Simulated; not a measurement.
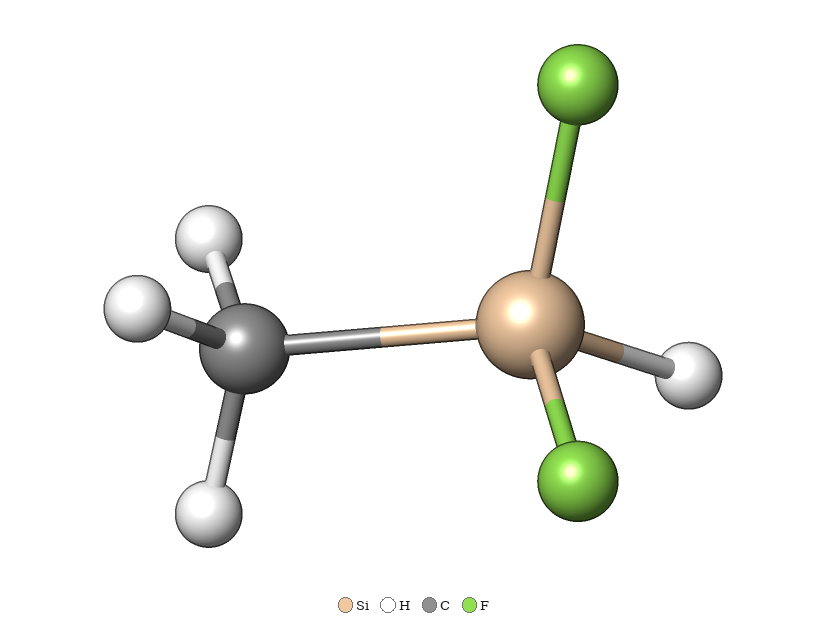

Sticks follow a distance rule. Harmonic vibrations computed with RKS PBE0-D4/def2-TZVP at a stationary point of the same level.

How many imaginary frequencies does it have?

A minimum: no imaginary frequency, and the lowest mode lies at 145 cm⁻¹.

How many vibrational modes are there, and where do they lie?

18 modes: 145, 223, 279, 339, 673, 743, 776, 849, 858, 935, 967, 1287, 1443, 1444, 2269, 3054, 3141, 3144 cm⁻¹.

Run time: the PBE0-D4/def2-TZVP vibrational analysis behind this (8 atoms in its input) needed 37 s of wall time on 2 threads of AMD EPYC 9R45. The host was shared with other jobs. The program was a development build.
